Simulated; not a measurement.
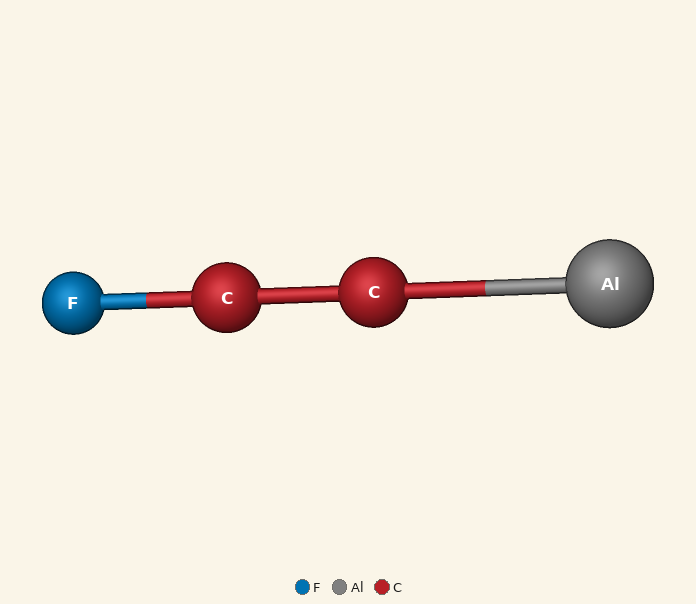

What is the molecular formula?

Answer. C₂AlF, 4 atoms: 2 carbon, 1 aluminium and 1 fluorine.

How many bonds of each kind are drawn?

Answer. 1 C–C, 1 C–Al, 1 C–F. Sticks follow a distance rule.

Which point group does it belong to?

Answer. C∞v.

How many sets of symmetry-equivalent atoms are there?

Answer. 4: 1 F, 1 Al, 1 C, 1 C.

The parts below concern this one geometry. Atoms keep their numbers from picture to picture. The geometry was computed by an optimisation with PBE0-D4/def2-TZVP. No frequency run is at hand to confirm it as a minimum.

Geometry

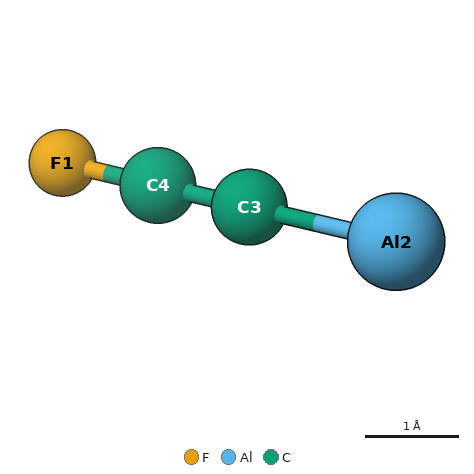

The atoms are numbered. No frequency run is at hand to confirm it as a minimum.

What is the geometry at C4?

Answer. C4 has 2 neighbours (F1 at 1.27, C3 at 1.22 Å); the arrangement is linear.

How are the neighbours of atom 3 arranged?

Answer. C3 has 2 neighbours (Al2 at 1.95, C4 at 1.22 Å); the arrangement is linear.

Dipole moment

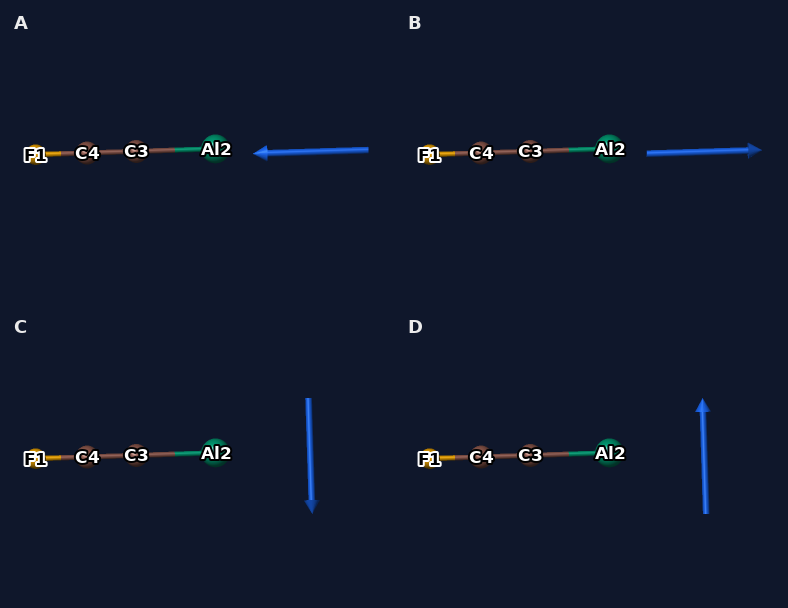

The same molecule four times, each with an arrow. No frequency run is at hand to confirm it as a minimum. Properties computed with RKS PBE0-D4/def2-TZVP.

Which arrow points along the dipole moment, from the negative to the positive end?

Answer. A. The dipole moment is 0.40 D; it points from the side of Al2 to the side of F1 (the outermost atoms at the two ends).

Electronic properties

No frequency run is at hand to confirm it as a minimum. Method: RKS PBE0-D4/def2-TZVPP.

Predict the main results.

- HOMO energy (Kohn–Sham orbital): −6.40 eV
- LUMO energy (Kohn–Sham orbital): −1.76 eV
- HOMO–LUMO gap: 4.63 eV

Charges

The questions are on Mulliken charges. No frequency run is at hand to confirm it as a minimum. Method: RKS PBE0-D4/def2-TZVP.

Which atom carries the highest charge (most positive or least negative)?

Answer. Al2 (0.27 e).

And the lowest?

Answer. C3 (−0.42 e).

Give the Mulliken charges atom by atom.

| atom | value (e) |
| --- | --- |
| F1 | −0.11 |
| Al2 | 0.27 |
| C3 | −0.42 |
| C4 | 0.26 |

Mulliken values depend strongly on the basis set and can even reverse the polarity of a bond.

Wall-clock times with 4 atoms in the input: PBE0-D4/def2-TZVPP, 2.2 s; PBE0-D4/def2-TZVP, 17 s. They ran on 2 threads of Intel Xeon Platinum 8259CL. Launch command: `dft run in.yaml --threads 2 --pin off --events-out ev --progress --plain --max-ram 4352MiB`. The times give a sense of scale, and aren't a controlled comparison. The hosts were shared, and the program was a development build.
